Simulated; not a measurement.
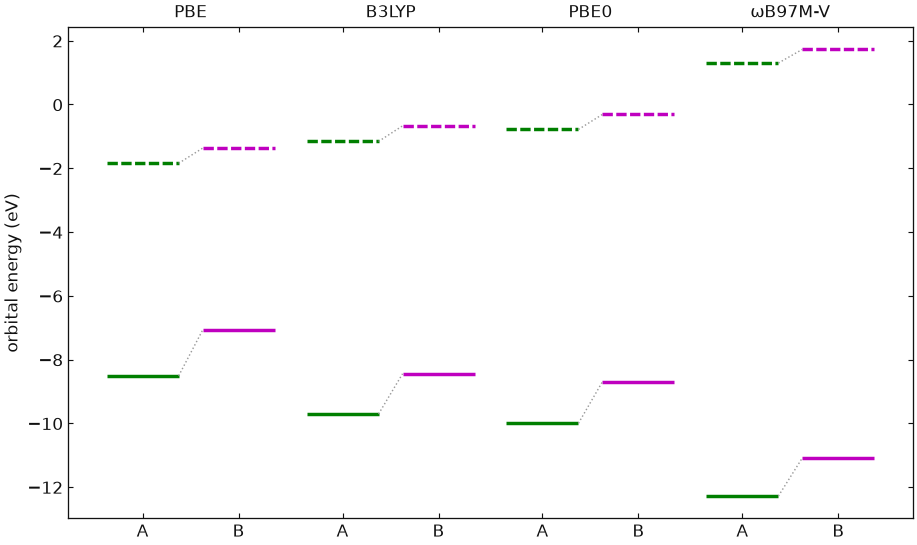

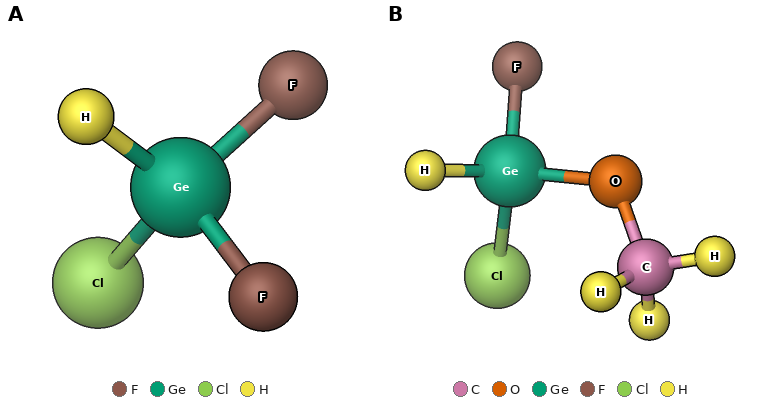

One change: A, GeHClF₂ (SMILES [F][GeH]([F])[Cl]), becomes B, CH₄ClFGeO (SMILES C[O][Ge@@H]([F])[Cl]). F on Ge is replaced by CH₃O (bound through O). HOMO (solid) and LUMO (dashed) computed in def2-TZVPP at PBE0-D4/def2-TZVP geometries, both minima by their frequencies, gas phase. Empty levels above zero depend strongly on the basis.

Q: What does the change do to HOMO and LUMO?

A: PBE: the HOMO rises by 1.44 eV, the LUMO rises by 0.48 eV, and the separation goes from 6.67 to 5.71 eV. B3LYP: the HOMO rises by 1.26 eV, the LUMO rises by 0.49 eV, and the separation goes from 8.55 to 7.78 eV. PBE0: the HOMO rises by 1.30 eV, the LUMO rises by 0.47 eV, and the separation goes from 9.22 to 8.38 eV. ωB97M-V: the HOMO rises by 1.20 eV, the LUMO rises by 0.43 eV, and the separation goes from 13.58 to 12.81 eV.

Q: Do the functionals agree on the effect?

A: They agree on the direction for both levels; the HOMO shift lies between 1.20 and 1.44 eV and the LUMO shift between 0.43 and 0.49 eV, while the separations themselves differ by up to 7.1 eV between functionals.

Note: one conformer of each flexible molecule.
